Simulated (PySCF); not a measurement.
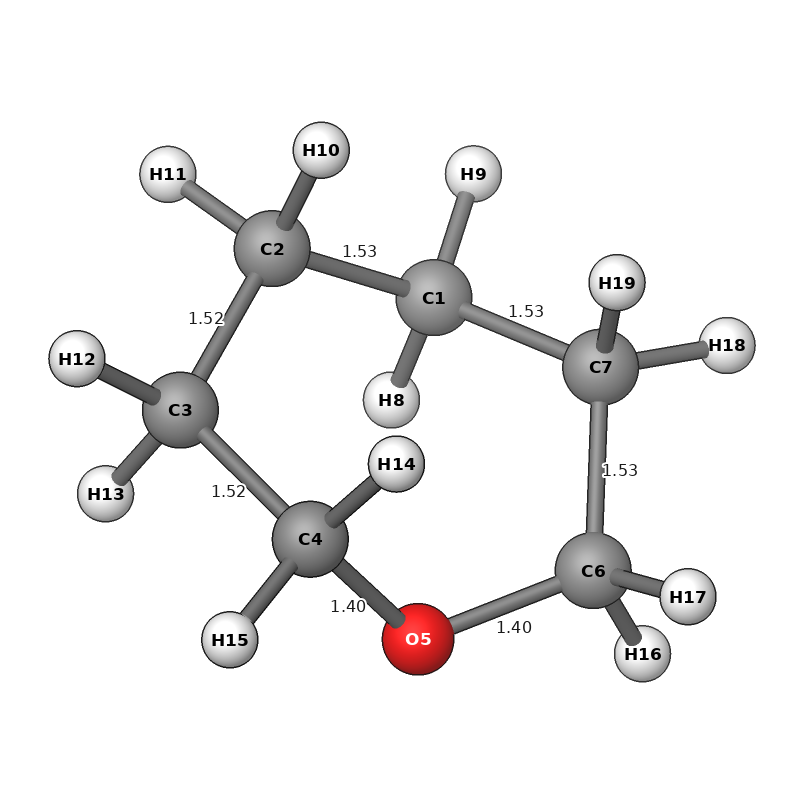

Bond lengths are marked in Å; every bond is drawn as one stick. Computed geometry: PBE0-D3(BJ)/def2-SVP optimisation. No frequency run is at hand to confirm it as a minimum.

Question: Which of the marked bonds are single, double, triple or aromatic?

Answer: C1–C2 single; C1–C7 single; C2–C3 single; C3–C4 single; C4–O5 single; O5–C6 single; C6–C7 single.

Question: Write the SMILES.

Answer: C1CCCOCC1

The PBE0-D3(BJ)/def2-SVP geometry optimisation behind this (19 atoms in its input) took 42 s of wall time on one thread (processor not recorded).
